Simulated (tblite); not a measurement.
Frequency calculation of C₅H₉ (charge +1)

- system: C₅H₉, charge +1
- method: GFN2-xTB harmonic vibrations, gas phase (tblite 0.8.0)

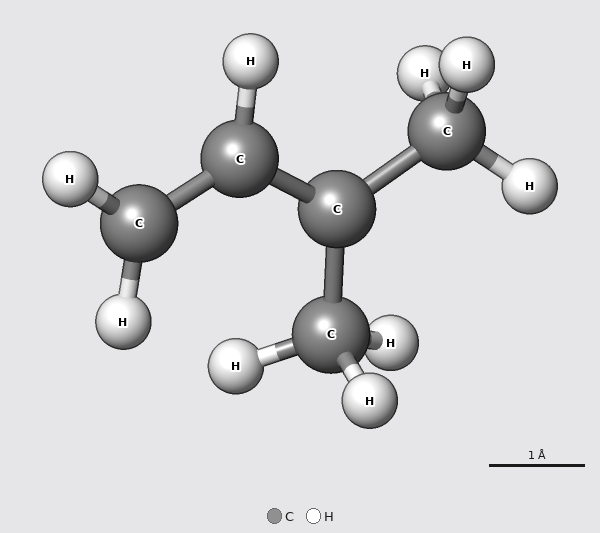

The structure as given in the input (ball-and-stick view, seen at a tilt).

## Input file
```
{"job": {"kind": "ir", "xc": "GFN2-xTB", "basis": "xTB"}, "charge": 1, "multiplicity": 1}
C      2.001306    -0.810152     0.104225
C      1.072926     0.025681     0.611376
C     -0.271376     0.129126     0.155481
C     -1.102587     1.191709     0.696699
C     -0.846347    -0.782785    -0.822951
H      1.804695    -1.484917    -0.714595
H      3.008843    -0.812371     0.489479
H      1.361872     0.704006     1.405196
H     -1.930377     1.458126     0.040798
H     -1.559138     0.807819     1.620553
H     -0.532350     2.070409     0.997511
H     -0.423263    -1.784313    -0.793024
H     -0.625584    -0.380100    -1.820538
H     -1.932794    -0.821623    -0.753438
```

The first line tells a small driver script what to run in tblite; the rest is the geometry in Å.

Hardware: 1 CPU thread, shared host.

Run as:
```bash
OMP_NUM_THREADS=1 python <driver script> task.json out
```

## Log
```
mode    cm-1     km/mol
  1      73.1      3.44
  2      96.6      4.21
  3     163.9     11.54
  4     290.6      0.45
  5     365.5      9.04
  6     408.7      0.15
  7     504.6      2.20
  8     583.6      1.10
  9     775.4      4.09
 10     840.5      0.51
 11     942.0      2.73
 12     962.3     55.40
 13     976.0     15.50
 14     990.0     41.01
 15     991.2     24.59
 16    1039.9     12.17
 17    1248.2    114.30
 18    1308.8    267.66
 19    1318.5    165.70
 20    1321.1      1.82
 21    1331.8     17.85
 22    1351.8     64.81
 23    1363.1     19.27
 24    1409.0     87.82
 25    1445.1     39.92
 26    1455.6     48.11
 27    1584.2    194.71
 28    2900.3     44.70
 29    2917.3     33.44
 30    3021.1     25.93
 31    3032.2     11.02
 32    3038.1      3.41
 33    3049.8      2.07
 34    3061.1      0.16
 35    3093.8     16.44
 36    3126.3      7.63
ZPE 313.306  H(298)-E 333.990  G(298)-E 235.164 kJ/mol  S 331.46 J/(mol K)
```

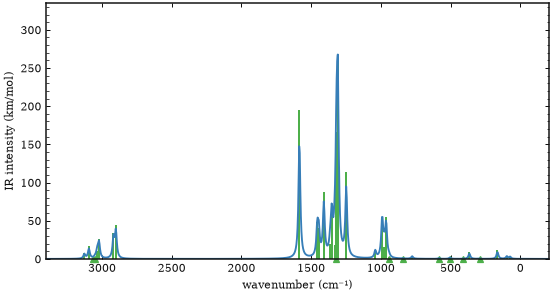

Harmonic infrared spectrum, unscaled: sticks (degenerate modes added up, dark ones marked on the axis) with a Lorentzian envelope of 16 cm⁻¹ full width, scaled to the tallest stick. 36 modes from 73 to 3126 cm⁻¹, none imaginary. The strongest line is at 1309 cm⁻¹ (268 km/mol).

## Summary

```tsv
quantity	value
outcome	converged
total energy	−402.5520 eV
zero-point energy	74.8820 kcal/mol
peak memory	0.61 GiB
```

Cost: the GFN2-xTB harmonic vibrations run behind this (14 atoms in its input) took 0.34 s of wall time on one thread of Arm Neoverse V1. The machine was shared with other jobs.
